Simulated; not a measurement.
# Stack of 1T-VSe2 under blue phosphorene, upper layer turned by 180° in a perpendicular field, part 3 of 4

What dipole does a perpendicular field induce in the stack of 1T-VSe2 under blue phosphorene, upper layer turned by 180°? A positive field points along +c.

Plane-wave DFT, RPBE+U-D3(BJ), built-in PAW.

So far, work function, upper face (eV): step 3 (atoms held, field 0) 4.47.

### 4. Single point, field 0.1 V/Å

The input, input.yaml:

```yaml
crystal:
  lattice:
    - [3.119211824, 0.0, 0.0]
    - [-1.559605912, 2.7013166794, 0.0]
    - [0.0, 0.0, 24.3653770119]
  atoms:
    - { symbol: Se, position: [0.6666666667, 0.3333333333, 0.3693765951], spin: -0.08 }
    - { symbol: V, position: [0.0, 0.0, 0.4356232205], spin: 0.9 }
    - { symbol: Se, position: [0.3333333333, 0.6666666667, 0.50107424], spin: -0.06 }
    - { symbol: P, position: [0.6666666667, 0.3333333333, 0.5799974217], spin: -0.01 }
    - { symbol: P, position: [0.0, 0.0, 0.6306234049], spin: -0.01 }
magnetization:
  spin_polarized: true
kpoints:
  mp_grid: { grid: [18, 18, 1] }
  band_path:
    path: [[0, 0, 0], [0.5, 0, 0], [0.33333333, 0.33333333, 0], [0, 0, 0]]
    npoints: 16
hamiltonian:
  xc: rpbe
  dispersion: d3bj
  hubbard: { sites: [{ species: V, l: d, u_eff: 2.0 }] }
scf:
  occupations: { method: fermi_dirac, width: 0.05 }
  convergence: { dr2_threshold: 1.0e-10 }
efield:
  axis: 3
  dipole_correction: true
  ramp_position: 0.97
  ramp_width: 0.06
  amplitude: 0.1
output:
  write_potential: true
  write_density: true
  volumetric_format: npy
```

Started as:

```
> dft run input.yaml --threads 4 --pin off --max-ram 6144MiB --backend cpu --events-out ev --progress --plain --runs-dir out
```

Numbers of over 12 decimals in the logs are rounded to 6 here.

Log:

```text
[...]
Crystal: 5 atoms, lattice volume = 205.302 Å³
Basis set: ecut = 420 eV, 3969 PW (Γ)
Bands: 34, of which v1, the nominal top of the filled ones, is band 28 counted from 1 (27 counted from 0)
Symmetry: 6 space group operations
k-points: 37 of 324 (time reversal used)
[...]
Starting moments: Σ|m| = 1.06 μB on 5 of 5 sites
[...]
k-point 1 ↑: bands = [... 24 lower, 1.1279, 1.4294, 1.4547, 2.7102, 3.1851, 4.1280, 4.8359, 5.0726, ... 2 higher]
  k-point 2 ↑: bands = [... 24 lower, 0.8743, 1.2415, 1.2819, 2.1868, 3.2892, 3.9904, 4.7900, 5.2009, ... 2 higher]
  k-point 36 ↓: bands = [... 24 lower, -0.8250, -0.6422, -0.3700, 3.3027, 4.1128, 4.1317, 4.2734, 5.2636, ... 2 higher]
Occupation matrices written to <dir>
[key lines of the parts left out:]
SCF converged after 31 iterations
Magnetization: 0.7339 μB (27.8669 up, 27.1331 down)
Free energy (F): -15393.860828 eV
Fermi energy:    2.287151 eV
Dipole field:    D = 0.044617 V/Å  (p = 0.050621 e·Å, saw-weighted, corrected)
```

Elapsed: 7.8 min, on 4 threads of Arm Neoverse V2, shared host; peak memory 2.8 GiB.

The dipole is 0.0506 e·Å, 0.0405 e·Å from its value without field.

### 5. Atoms held, field -0.1 V/Å

input.yaml, as its differences from that of step 4:

```diff
@@ -30,3 +30,3 @@
   ramp_width: 0.06
-  amplitude: 0.1
+  amplitude: -0.1
 output:
```

Log:

```text
[...]
Crystal: 5 atoms, lattice volume = 205.302 Å³
Basis set: ecut = 420 eV, 3969 PW (Γ)
Bands: 34, of which v1, the nominal top of the filled ones, is band 28 counted from 1 (27 counted from 0)
Symmetry: 6 space group operations
k-points: 37 of 324 (time reversal used)
[...]
Starting moments: Σ|m| = 1.06 μB on 5 of 5 sites
[...]
k-point 1 ↑: bands = [... 24 lower, 1.1407, 1.4332, 1.4571, 2.7079, 3.1876, 4.0986, 4.8278, 5.0704, ... 2 higher]
  k-point 2 ↑: bands = [... 24 lower, 0.8784, 1.2545, 1.2847, 2.1834, 3.2921, 3.9894, 4.7528, 5.2033, ... 2 higher]
  k-point 36 ↓: bands = [... 24 lower, -0.8109, -0.6669, -0.3679, 3.2961, 4.1151, 4.1400, 4.2761, 5.2610, ... 2 higher]
Occupation matrices written to <dir>
[key lines of the parts left out:]
SCF converged after 32 iterations
Magnetization: 0.7348 μB (27.8674 up, 27.1326 down)
Free energy (F): -15393.858810 eV
Fermi energy:    2.291576 eV
Dipole field:    D = -0.026837 V/Å  (p = -0.030449 e·Å, saw-weighted, corrected)
```

Wall time 7.7 min (4 threads); peak memory 2.8 GiB.

The dipole is -0.0304 e·Å, -0.0405 e·Å from its value without field.

### 6. Single point, field 0.2 V/Å

input.yaml, as its differences from that of step 5:

```diff
@@ -30,3 +30,3 @@
   ramp_width: 0.06
-  amplitude: -0.1
+  amplitude: 0.2
 output:
```

Log:

```text
[...]
Crystal: 5 atoms, lattice volume = 205.302 Å³
Basis set: ecut = 420 eV, 3969 PW (Γ)
Bands: 34, of which v1, the nominal top of the filled ones, is band 28 counted from 1 (27 counted from 0)
Symmetry: 6 space group operations
k-points: 37 of 324 (time reversal used)
[...]
Starting moments: Σ|m| = 1.06 μB on 5 of 5 sites
[...]
k-point 1 ↑: bands = [... 24 lower, 1.1200, 1.4261, 1.4521, 2.7098, 3.1824, 4.1394, 4.8374, 5.0722, ... 2 higher]
  k-point 2 ↑: bands = [... 24 lower, 0.8707, 1.2335, 1.2791, 2.1870, 3.2863, 3.9888, 4.8040, 5.1982, ... 2 higher]
  k-point 36 ↓: bands = [... 24 lower, -0.8339, -0.6312, -0.3720, 3.3045, 4.1102, 4.1262, 4.2707, 5.2635, ... 2 higher]
Occupation matrices written to <dir>
[key lines of the parts left out:]
SCF converged after 30 iterations
Magnetization: 0.7335 μB (27.8667 up, 27.1333 down)
Free energy (F): -15393.867917 eV
Fermi energy:    2.283484 eV
Dipole field:    D = 0.080356 V/Å  (p = 0.091169 e·Å, saw-weighted, corrected)
```

Run time: 7.6 min. Hardware: 4 threads; peak memory 2.8 GiB; 30 min of CPU time.

The dipole is 0.0912 e·Å, 0.0811 e·Å from its value without field.

### 7. Single point, field -0.2 V/Å

input.yaml, as its differences from that of step 6:

```diff
@@ -30,3 +30,3 @@
   ramp_width: 0.06
-  amplitude: 0.2
+  amplitude: -0.2
 output:
```

Log:

```text
[...]
Crystal: 5 atoms, lattice volume = 205.302 Å³
Basis set: ecut = 420 eV, 3969 PW (Γ)
Bands: 34, of which v1, the nominal top of the filled ones, is band 28 counted from 1 (27 counted from 0)
Symmetry: 6 space group operations
k-points: 37 of 324 (time reversal used)
[...]
Starting moments: Σ|m| = 1.06 μB on 5 of 5 sites
[...]
k-point 1 ↑: bands = [... 24 lower, 1.1456, 1.4337, 1.4568, 2.7050, 3.1873, 4.0798, 4.8211, 5.0677, ... 2 higher]
  k-point 2 ↑: bands = [... 24 lower, 0.8789, 1.2596, 1.2846, 2.1802, 3.2920, 3.9867, 4.7281, 5.2030, ... 2 higher]
  k-point 36 ↓: bands = [... 24 lower, -0.8056, -0.6806, -0.3679, 3.2912, 4.1147, 4.1427, 4.2761, 5.2582, ... 2 higher]
Occupation matrices written to <dir>
[key lines of the parts left out:]
SCF converged after 32 iterations
Magnetization: 0.7353 μB (27.8676 up, 27.1324 down)
Free energy (F): -15393.863882 eV
Fermi energy:    2.292315 eV
Dipole field:    D = -0.062585 V/Å  (p = -0.071007 e·Å, saw-weighted, corrected)
```

Wall time 7.4 min (4 threads); peak memory 2.8 GiB.

The dipole is -0.0710 e·Å, -0.0811 e·Å from its value without field.

### 8. Single point, field 0.35 V/Å

input.yaml, as its differences from that of step 7:

```diff
@@ -30,4 +30,6 @@
   ramp_width: 0.06
-  amplitude: -0.2
+  amplitude: 0.35
 output:
+  dos: { projected: true, e_range: [-6, 5] }
+  bader: true
   write_potential: true
@@ -35 +37,2 @@
   volumetric_format: npy
+  elf: true
```

Log:

```text
[...]
Crystal: 5 atoms, lattice volume = 205.302 Å³
Basis set: ecut = 420 eV, 3969 PW (Γ)
Bands: 34, of which v1, the nominal top of the filled ones, is band 28 counted from 1 (27 counted from 0)
Symmetry: 6 space group operations
k-points: 37 of 324 (time reversal used)
[...]
Starting moments: Σ|m| = 1.06 μB on 5 of 5 sites
[...]
Occupation matrices written to <dir>
--- Bader charges: 5 sites ---
  site symbol  charge [e]  shift [e]    m [muB]
     0     Se     -0.6309     0.0010    -0.0691
     1      V      1.1883     0.0022     0.8631
     2     Se     -0.6251     0.0006    -0.0301
     3      P      0.0718     0.0013    -0.0157
     4      P     -0.0041     0.0009    -0.0153
  estimated error of the sums over rays = 7.6e-4 e
[key lines of the parts left out:]
SCF converged after 31 iterations
Magnetization: 0.7328 μB (27.8664 up, 27.1336 down)
Free energy (F): -15393.886154 eV
Fermi energy:    2.276127 eV
Dipole field:    D = 0.133983 V/Å  (p = 0.152013 e·Å, saw-weighted, corrected)
```

Elapsed: 7.7 min, on 4 threads; peak memory 2.8 GiB.

The dipole is 0.152 e·Å, 0.142 e·Å from its value without field.

### 9. Response, atoms held

This step: plane-wave DFT, RPBE+U-D3(BJ), built-in PAW; response to a field along the normal, atoms held.

The dipoles give the slope, and the difference of two potentials shows where the field is screened.

Numbers from this step:

- equivalent conductor thickness p/(ε₀AE): 8.705 Å
- distance between the outer atoms: 6.365 Å

Dipole of the cell against applied field:

```tsv
applied field (V/Å)	dipole of the cell (e·Å)
-0.200	-0.0710
-0.100	-0.0304
0.000	0.0101
0.100	0.0506
0.200	0.0912
0.350	0.152
```

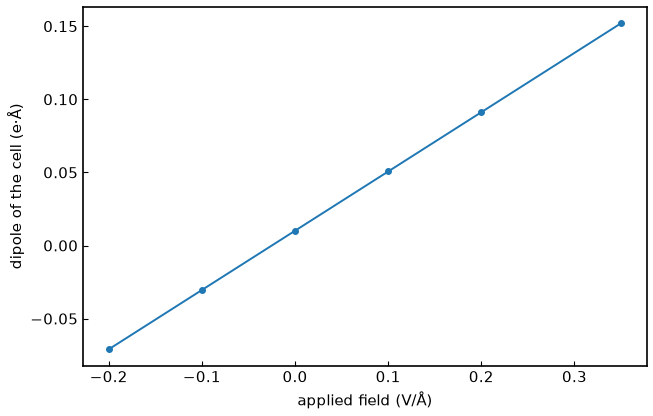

Dipole of the cell against applied field.

Total moment against applied field:

```tsv
applied field (V/Å)	total moment (μB)
-0.200	0.735
-0.100	0.735
0.000	0.734
0.100	0.734
0.200	0.733
0.350	0.733
```

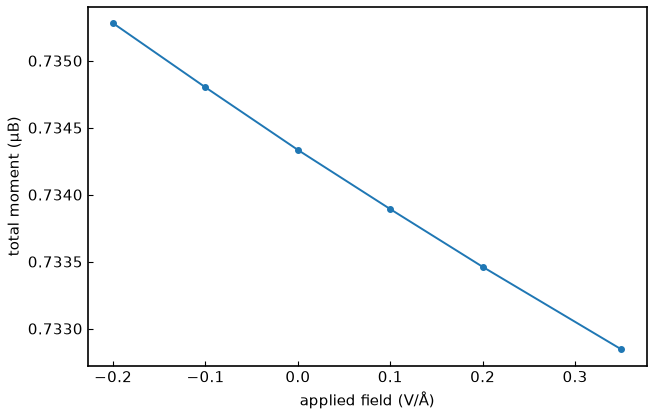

Total moment against applied field.

Local field over the applied field, running mean. From the potentials at -0.1 and 0.1 V/Å; running mean over 2.5 Å. Local field over applied field against z:

```tsv
z (Å)	local field over applied field
5	0.993
6	0.955
7	0.772
8	0.432
9	0.126
10	0.0322
11	0.0217
12	0.0195
13	0.0272
14	0.0243
15	0.0626
16	0.294
17	0.643
18	0.910
19	0.985
20	0.998
```

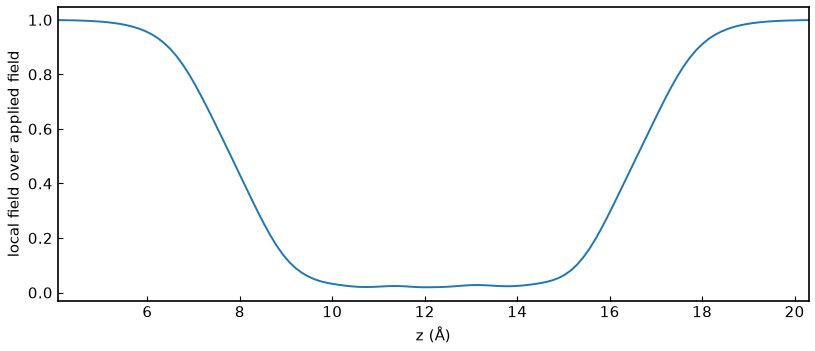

Local field over applied field, plotted against z.

The induced electron density oscillates, so the rows of the table below give means over windows of 1 Å about each position, cut where the curve ends. Its maxima inside the range that stand out by 2 % of the span (Å: e/Å³ per V/Å): 7.9: 0.00364, 10.6: 6.0e-4, 11.4: 4.5e-4, 13.0: -2.5e-6, 14.2: 8.4e-4, 15.6: -3.7e-4. Its minima: 10.2: -9.2e-4, 11.0: -2.2e-4, 12.3: -3.0e-4, 13.5: -3.1e-4, 15.0: -9.7e-4, 16.5: -0.00367.

Electrons, planar mean, per unit field. Table of induced electron density by z; means over each step:

```tsv
z (Å)	induced electron density (e/Å³ per V/Å)
5	3.7e-5
6	2.5e-4
7	0.00142
8	0.00298
9	8.5e-4
10	-3.3e-4
11	2.4e-4
12	-5.0e-5
13	-1.1e-4
14	3.2e-4
15	-5.4e-4
16	-0.00207
17	-0.00240
18	-5.1e-4
19	-8.1e-5
20	-1.2e-5
```

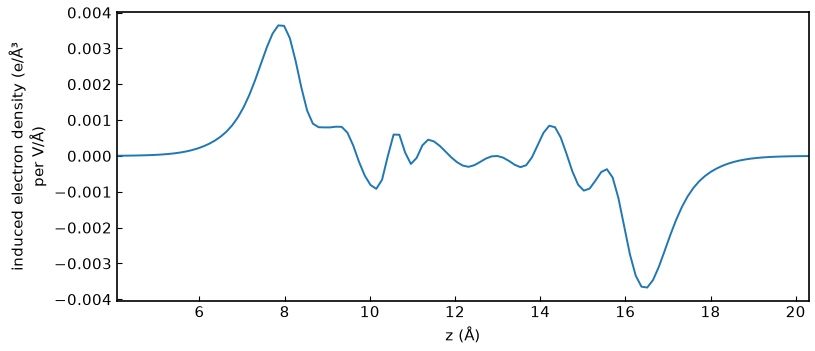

Induced electron density, plotted against z.

By hand: between -0.1 and 0.1 V/Å the dipole changes by 0.08107 e·Å, a slope of 0.4053 e·Å²/V. A perfect conductor of thickness t has p = ε₀AEt, so t = 180.95 × 0.4053 / 8.426 = 8.71 Å (e/ε₀ = 180.95 V·Å, A in Å²).

The induced dipole is that of a conductor 8.71 Å thick.

### 10. A changed input

This step: plane-wave DFT, RPBE+U-D3(BJ), built-in PAW.

An input spoilt on purpose, to show how the run answers: it repeats the earlier run at 0.1 V/Å with efield.ramp_width from 0.06 to 0.9, and scf.max_iter set to 50.

input.yaml, as its differences from that of step 8:

```diff
@@ -25,2 +25,3 @@
   convergence: { dr2_threshold: 1.0e-10 }
+  max_iter: 50
 efield:
@@ -29,7 +30,5 @@
   ramp_position: 0.97
-  ramp_width: 0.06
-  amplitude: 0.35
+  ramp_width: 0.9
+  amplitude: 0.1
 output:
-  dos: { projected: true, e_range: [-6, 5] }
-  bader: true
   write_potential: true
@@ -37,2 +36 @@
   volumetric_format: npy
-  elf: true
```

Log:

```text
Se: projections on atomic orbitals take those of the free atom [Ar] 3d10 4s2 4p4, of charge +0.00 (hamiltonian.pseudopotentials.projection_atoms); the dataset's partial waves leave at most 2.3e-6 of an orbital's norm unspanned inside its sphere
V: projections on atomic orbitals take those of the free atom [Ne] 3s2 3p6 3d3 4s2, of charge +0.00 (hamiltonian.pseudopotentials.projection_atoms); the dataset's partial waves leave at most 5.8e-7 of an orbital's norm unspanned inside its sphere
P: projections on atomic orbitals take those of the free atom [Ne] 3s2 3p3, of charge +0.00 (hamiltonian.pseudopotentials.projection_atoms); the dataset's partial waves leave at most 1.0e-7 of an orbital's norm unspanned inside its sphere
Engine: dft, aarch64-unknown-linux-gnu
Pseudopotentials: kind: paw
Pseudopotential: Se, paw, valence charge 16, recommended cutoff 420 eV (normal), Se.paw
Pseudopotential: V, paw, valence charge 13, recommended cutoff 420 eV (normal), V.paw
Pseudopotential: P, paw, valence charge 5, recommended cutoff 420 eV (normal), P.paw
Functional definition: RPBE
  parameter kappa = 0.804
  parameter beta = 0.066725
  exchange = rpbe_x(kappa = kappa, mu = beta*pi^2/3)
  correlation = pbe_c(beta = beta)
Crystal: 5 atoms, lattice volume = 205.302 Å³
Basis set: ecut = 420 eV, 3969 PW (Γ)
Bands: 34, of which v1, the nominal top of the filled ones, is band 28 counted from 1 (27 counted from 0)
Symmetry: 6 space group operations
k-points: 37 of 324 (time reversal used)
Non-local potential: Se, projectors of the file, l = 0: 2, l = 1: 2, l = 2: 3, l = 3: 1
Non-local potential: V, projectors of the file, l = 0: 3, l = 1: 2, l = 2: 3, l = 3: 1
Non-local potential: P, projectors of the file, l = 0: 2, l = 1: 2, l = 2: 2
PAW form: soft (Blöchl's): semilocal exchange-correlation on the pseudo side does not see the compensation charge
PAW frozen core: Se, regenerated for the run's functional, and the local potential with it (the file was generated under x = pbe(κ = 0.804, μ = 0.219515), c = pbe(β = 0.066725))
PAW frozen core: V, regenerated for the run's functional, and the local potential with it (the file was generated under x = pbe(κ = 0.804, μ = 0.219515), c = pbe(β = 0.066725))
PAW frozen core: P, regenerated for the run's functional, and the local potential with it (the file was generated under x = pbe(κ = 0.804, μ = 0.219515), c = pbe(β = 0.066725))
PAW one-centre angular grid: Se, 590 points (default); XC on 64 Gauss nodes
PAW one-centre angular grid: V, 590 points (default); XC on 64 Gauss nodes
PAW one-centre angular grid: P, 110 points (default); XC on 64 Gauss nodes
Initial density: superposition of atomic densities (neutral atoms: chi_scale 0, normalization atom, screened)
Starting moments: Σ|m| = 1.06 μB on 5 of 5 sites
Initial wavefunctions: pseudopotential atomic-orbital guess
Functional: x = rpbe, c = pbe(β = 0.066725)
Error: efield: ion 0 (Se) at fractional coordinate 0.3694 along the field axis lies inside the sawtooth ramp with 2 of the planes that the density is read on at each end, [0.9589, 0.8811] — the ramp must sit in vacuum (an ion there feels the fictitious reversed slope); set or move the ramp (efield.ramp_position / ramp_width) or move the geometry
```

Wall time 0.66 s (4 threads); peak memory 0.54 GiB.

The program refused the input before any cycle.

The program's message: “Error: efield: ion 0 (Se) at fractional coordinate 0.3694 along the field axis lies inside the sawtooth ramp with 2 of the planes that the density is read on at each end, [0.9589, 0.8811] — the ramp m …”

The fault put into the input: a ramp so wide that it reaches the atoms.

(Continued in part 4 of 4.)

[Logs are printed without paths, hosts, clocks, repeated set-up lines and the standing remarks that a program may print on its own settings, such as how far it seeks lower states.]

[Hosts, paths, dates, database ids (printed as entryN), source tags and the programs' standing remarks are cut or masked in the printed files.]

[Maps of the electrostatic potential energy from the program leave out the sawtooth potential of an applied field or a dipole correction, so their vacuum need not be flat; planar profiles and work functions include it.]
